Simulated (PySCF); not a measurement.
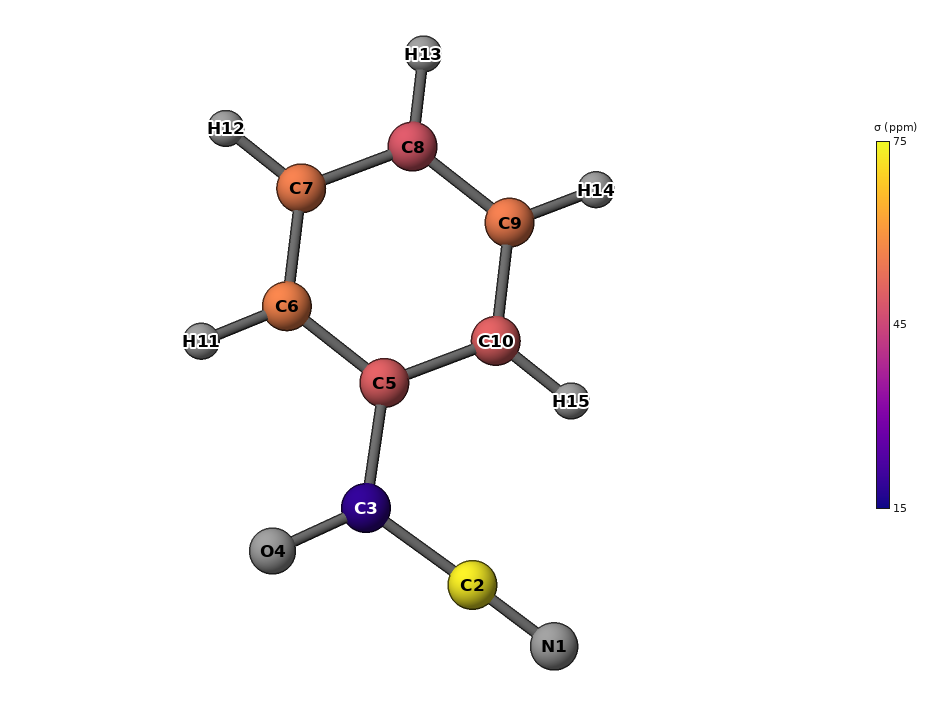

Atoms are coloured by their isotropic NMR shieldings (C only, the others grey). The computed structure is the end point of a PBE0-D3(BJ)/def2-TZVP optimisation. No frequency run is at hand to confirm it as a minimum. Properties computed with GIAO KT3/pcSseg-2 NMR shielding, non-relativistic, gas phase (PySCF 2.14.0).

Give the isotropic NMR shieldings of the C atoms atom by atom.

```csv
atom,σ (ppm)
C2,73.1
C3,19.0
C5,50.2
C6,56.9
C7,56.1
C8,48.8
C9,55.8
C10,50.6
```

The KT3/pcSseg-2 NMR shielding run behind this (15 atoms in its input) took 3.6 min on 2 threads of Intel Xeon at 2.5 GHz, with a peak memory of 2.2 GiB. The host was shared with other jobs, which can slow a run.
